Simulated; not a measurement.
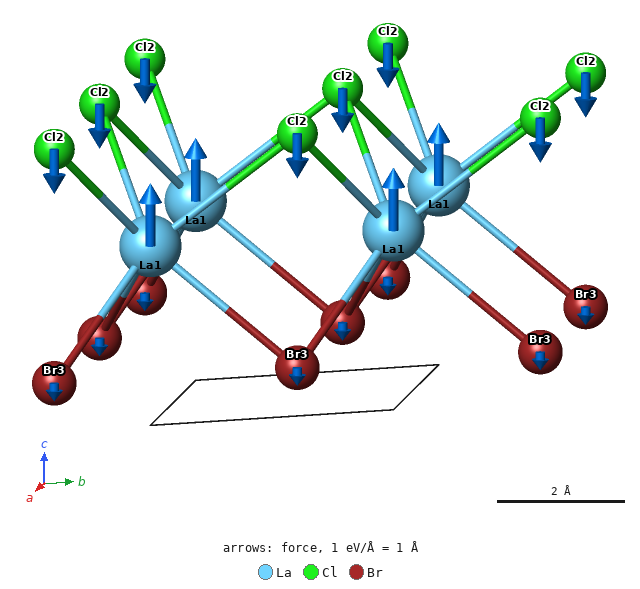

Starting geometry of a slab of composition LaBrCl (coarse preliminary run) with the computed forces as blue arrows. Style: ball-and-stick. Shown: the cell of the calculation, outlined in the plane, without the vacuum, slightly off an axis.

The calculation used DFT PBE+D3(BJ), scalar-relativistic, plane waves, PAW. Set-up: plane-wave cutoff 420 eV; k-point mesh 6 × 6 × 1; occupations gaussian; smearing width 0.1 eV; collinear spin; cell and atoms relaxed; force threshold 0.05 eV/Å; at most 80 steps.

Is this structure relaxed? If not, where do the atoms go?

It isn't relaxed: the largest force vector, on La1, is 1.01 eV/Å. The atoms end up moving mostly along the starting forces (cosine between the two patterns 0.98). La1 moves most relative to the cell and the layer's centre: 0.071 Å along the normal (+c). Largest moves by element: La 0.071 Å, Cl 0.064 Å, Br 0.007 Å. In the plane the drawn cell goes a 4.082 → 4.040 Å (−1.0 %), b 4.082 → 4.040 Å (−1.0 %). Some distances before and after: La1–Cl2 3.013 → 2.911 Å, La1–Br3 3.013 → 3.043 Å. Among the angles between lasting bonds that change: La1–Cl2–La1 85.3° → 87.9°, Cl2–La1–Cl2 85.3° → 87.9°, Br3–La1–Br3 85.3° → 83.2°. After 5 accepted moves (6 points after the start) the energy has fallen by 69.9 meV per cell of the calculation. The largest force component goes from 1 to 0.0023 eV/Å. The SCF was repeated once at an unchanged geometry on a basis and grid sized afresh for the cell, which shifted the energy by 0.1 meV per cell of the calculation at most. Cost: 23 s on 4 threads of INTEL(R) XEON(R) PLATINUM 8581C CPU @ 2.30GHz (Emerald Rapids), on a shared host, peak memory 0.88 GiB.
